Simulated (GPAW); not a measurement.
# What passes: methylbenzenedithiol between two Cu chains

The transmission of methylbenzenedithiol between two Cu chains, at zero bias (PBE in GPAW, DZP basis). The grey steps count the channels that the perfect lead has open at each energy, the most that could pass. Where they leave the plot they lie above its upper end. Both spins are treated alike.

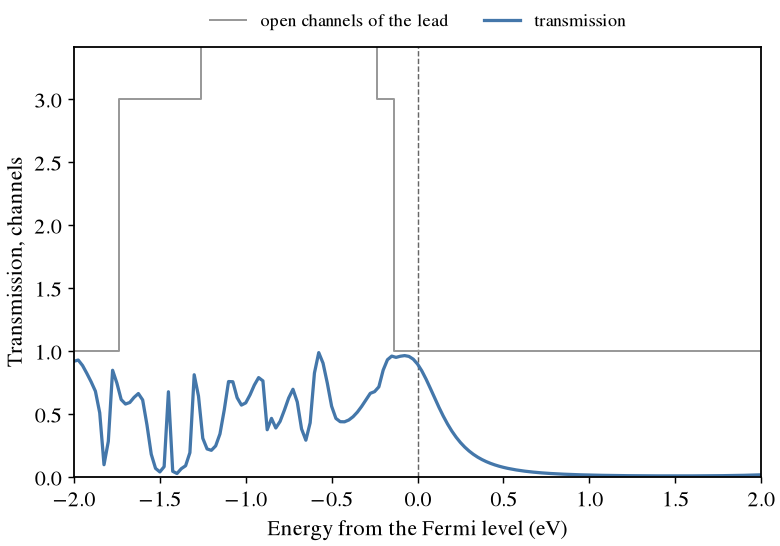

At the Fermi level the lead offers one channel for each spin, of which 0.900 gets through. That makes a conductance of 0.900 G₀ (G₀ = 2e²/h) at low temperature; averaged over the energies that count at 300 K it is 0.875 G₀. Within this window the smallest share passes near −1.4 eV: 0.031 of three channels. Semilocal functionals put molecular levels too close to the Fermi level, which as a rule makes such conductances too large.

Values given without a source come from calculations.

Cost of the run (GPAW, transmission, PBE, LCAO, Cu12H6C7S2, 27 atoms, k-mesh 1×1×3, basis dzp, transverse mesh 1×1): 2.6 min of wall time on 1 thread of Arm Neoverse V1, shared host.
